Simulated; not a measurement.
Consider YLu₂As₃.

```
Y Lu As
1.0
     6.57573    0.00000    0.00000
     0.00000    9.51241    0.00000
     0.00000    0.00000    4.55164
Y Lu As
2 4 6
Direct
  0.00000 0.00000 0.00000
  0.50000 0.50000 0.00000
  0.25000 0.75000 0.50000
  0.75000 0.25000 0.50000
  0.25000 0.25000 0.50000
  0.75000 0.75000 0.50000
  0.00000 0.30134 0.00000
  0.50000 0.80134 0.00000
  0.00000 0.69866 0.00000
  0.50000 0.19866 0.00000
  0.00000 0.50000 0.50000
  0.50000 0.00000 0.50000
```

Space group Cmmm; a cell that goes back to a database of computed crystals (as listed there, or changed since), not necessarily the ambient phase; started from the LaAl2Cu3-65 prototype, which need not be the ambient phase.

Method: DFT, r2SCAN+rVV10, plane waves, PAW.

### Predict the valence pseudo-density and electron localisation function between the atoms.

Lu–As (2.89 Å): the density is about 0.24 e/Å³ at the midpoint; the ELF is about 0.30 at the midpoint.

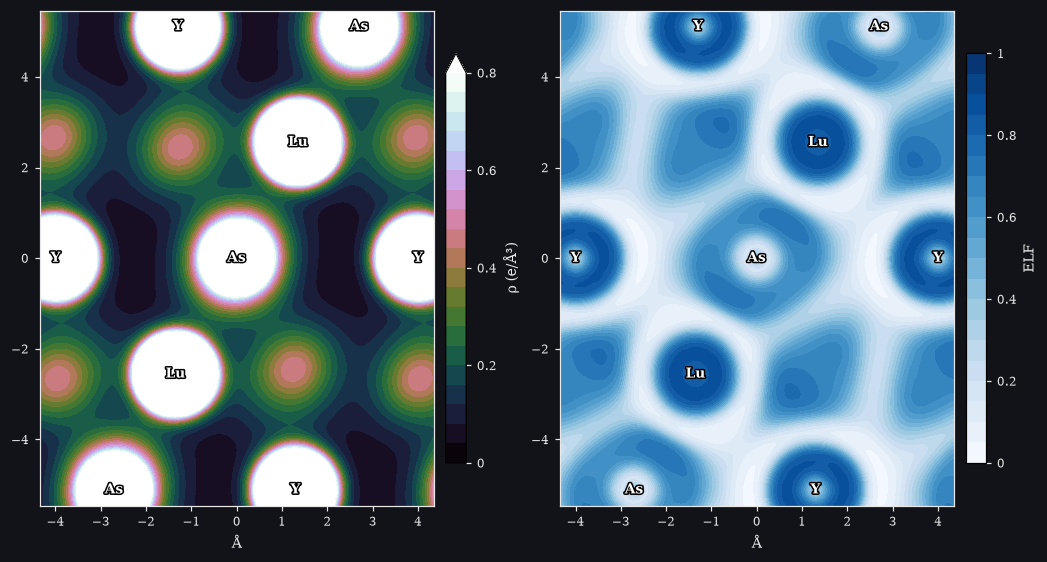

Computed valence pseudo-density and electron localisation function on the (111) plane of the conventional cell, in this order. 

In a PAW calculation such maps are meaningful between the atoms, not at the nuclei.

Time and hardware: a run of the r2SCAN+rVV10 relaxation behind this (6 atoms in its input) took 2.5 min (wall time) on 2 threads of Arm Neoverse V2, with a peak memory of 1 GiB. Command: `dft run input.yaml --threads 2 --pin off --max-ram 2211MiB --backend cpu --events-out ev --progress --plain --runs-dir out`. The host was shared with other jobs. The program was a development build.
